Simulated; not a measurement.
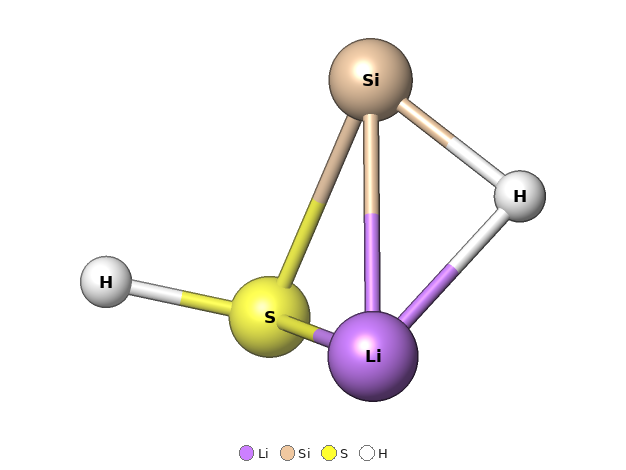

Charge 0, doublet.

Question: Give the formula.

Answer: H2LiSSi, 5 atoms: 2 hydrogen, 1 lithium, 1 sulfur and 1 silicon.

Question: Which point group does it belong to?

Answer: C1.

Question: How many sets of symmetry-equivalent atoms are there?

Answer: 5: 1 Li, 1 Si, 1 S, 1 H, 1 H.

The parts below concern this one geometry. Atoms keep their numbers from picture to picture. Computed geometry: PBE0-D4/def2-TZVP optimisation. No frequency run is at hand to confirm it as a minimum.

Dipole moment

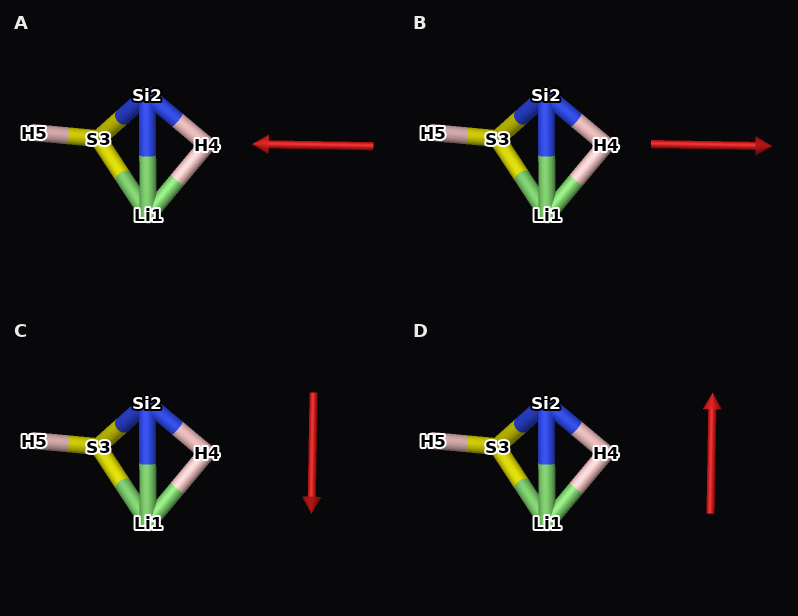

The same molecule four times, each with an arrow. No frequency run is at hand to confirm it as a minimum. Level of theory: UKS PBE0-D4/def2-TZVP.

Question: Which arrow points along the dipole moment, from the negative to the positive end?

Answer: C. The dipole moment is 5.12 D; it points from the side of Si2 to the side of Li1 (the outermost atoms at the two ends).

Electronic properties

No frequency run is at hand to confirm it as a minimum. Properties computed with UHF-CCSD(T), frozen core/def2-TZVPP.

Predict the main results.

- ⟨S²⟩ of the determinant: 0.783
- T1 diagnostic: 0.018

Charges

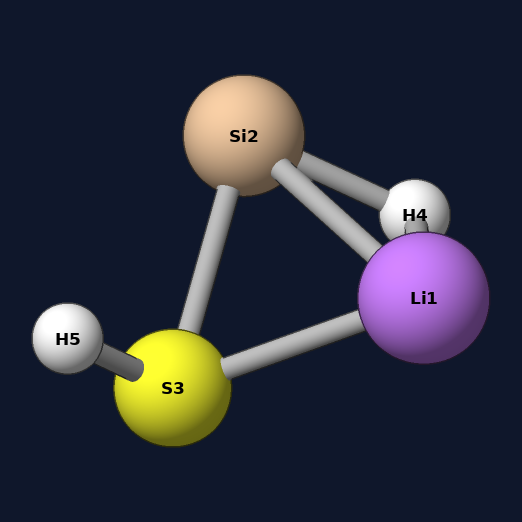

The questions are on Mulliken charges. No frequency run is at hand to confirm it as a minimum. Method: UKS PBE0-D4/def2-TZVP.

Question: Which atom carries the highest charge (most positive or least negative)?

Answer: Li1 (0.66 e).

Question: And the lowest?

Answer: S3 (−0.45 e).

List the Mulliken charges.

| atom | value (e) |
| --- | --- |
| Li1 | 0.66 |
| Si2 | −0.27 |
| S3 | −0.45 |
| H4 | −0.12 |
| H5 | 0.18 |

Mulliken values depend strongly on the basis set and can even reverse the polarity of a bond.

Wall times with 5 atoms in the input: CCSD(T)/def2-TZVPP, 17 s; PBE0-D4/def2-TZVP relaxation, 40 s. They ran on 2 threads of Arm Neoverse V2. Launch command: `dft run in.yaml --threads 2 --pin off --events-out ev --progress --plain --max-ram 4352MiB`. Each time covers all that its run computed. The hosts were shared, so the times are rough. The program was a development build.
